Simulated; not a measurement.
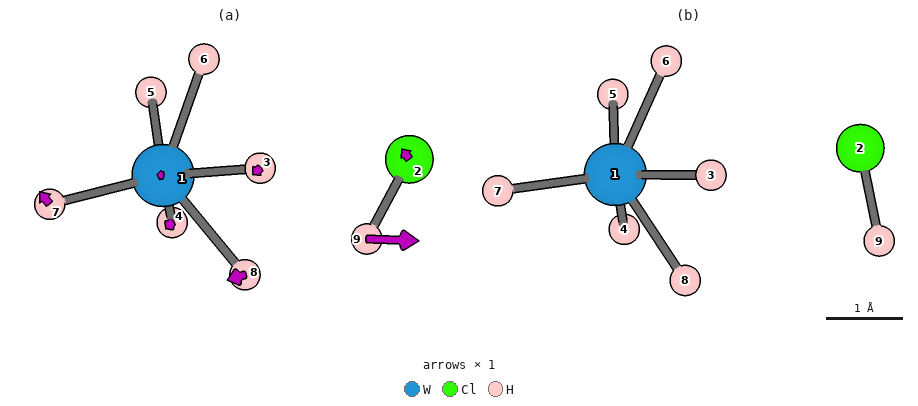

The structure of WH7Cl before (left) and after (right) a relaxation, at one scale. The purple arrows give the displacements, at their true length.

A ball-and-stick model, seen at a tilt.

The run was meant to prepare an end point of a later path (reaction) calculation, from a guessed geometry; whether the relaxed structure still is that end point isn't judged here.

Computed with an electronic-structure code, RHF/def2-SVP. (no spin polarisation; force threshold 0.03 eV/Å; at most 50 steps)

> Describe what moved and what it gained.

The energy falls by 3.07 kcal/mol in 8 geometry steps. Largest force component: 1.2 eV/Å at the start, 0.017 eV/Å at the end. H9 moves most after the best rigid fit: 0.77 Å. By element the largest moves are H 0.77 Å, Cl 0.18 Å, W 0.10 Å. Among the contacts that change: W1–H9 2.970 → 3.815 Å, Cl2–H9 1.323 → 1.273 Å, W1–H8 1.704 → 1.677 Å, W1–H7 1.721 → 1.734 Å.

Limits of the set-up: Hartree-Fock leaves out electron correlation.

Cost: the run behind this (9 atoms in its input) needed 16 s of wall time on one thread of Arm Neoverse V1, with a peak memory of 0.14 GiB. Command: `dft run input.yaml --threads 1 --pin off --max-ram 2048MiB --backend cpu --events-out ev --progress --plain --runs-dir out`. The host was shared, and the program was a development build.
